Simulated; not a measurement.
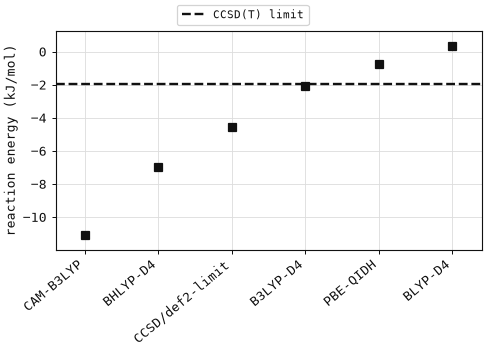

Electronic reaction energy of CH₇SbSi ([CH3][SbH][SiH3]) + BNH₄ (BN) → BSiNH₆ (BN[SiH3]) + CH₅Sb ([CH3][SbH2]) (SMILES in brackets) at several levels (functionals in def2-TZVPP unless a basis is named), isolated molecules at PBE0-D4 triple-zeta geometries, minima by their frequencies, no zero-point or thermal terms. The line is frozen-core CCSD(T) at the basis limit (MP2 extrapolated from triple and quadruple zeta, plus CCSD(T) less MP2 in a smaller set). PBE-QIDH holds a correlation term that converges slowly with the basis, so part of the distance to the limit is basis error. No dispersion term is added to CAM-B3LYP and PBE-QIDH. Core potentials past Kr. The limit lies 5.4 kJ/mol from CCSD(T)/def2-TZVPP, so the line itself is uncertain by a part of that.

> What range do the values span, the line included?

From −11.1 kJ/mol (CAM-B3LYP) to 0.3 kJ/mol (BLYP-D4).

> What do zero-point energy and temperature add?

Zero-point change −7.4 kJ/mol; at 298.15 K and 1 bar the CCSD(T) limit plus thermal terms gives an enthalpy of reaction of −11.1 and a free energy of −11.2 kJ/mol (harmonic PBE0-D4 modes, ideal gas).

Known limits of this run: outer-core shells are correlated without core-valence functions, which makes the correlated values less sure; spin-orbit coupling is left out, and with Sb it can shift these values.
